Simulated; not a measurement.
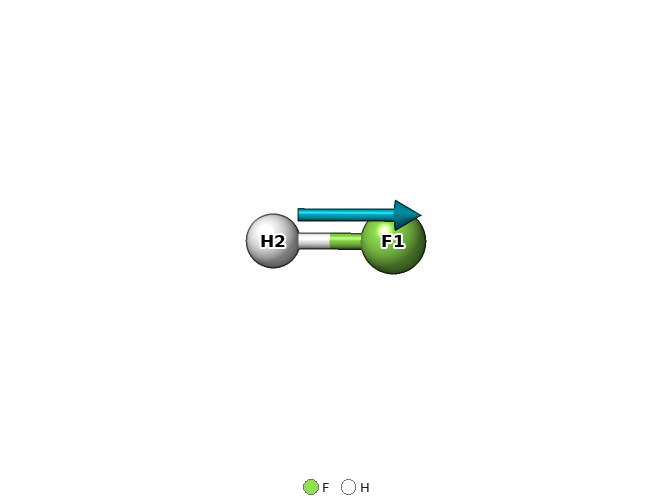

The arrows show one normal mode. Harmonic vibrations computed with RKS PBE0-D4/def2-TZVP at a stationary point of the same level.

**Describe the motion.**

Mostly F–H stretching.

**At what wavenumber does it lie?**

4153 cm⁻¹; it is mode 1 of 1 counted from the lowest.

Time and hardware: the PBE0-D4/def2-TZVP vibrational analysis behind this (2 atoms in its input) took 0.7 s of wall time on 4 threads of Arm Neoverse V2. The host was shared, and the program was a development build.
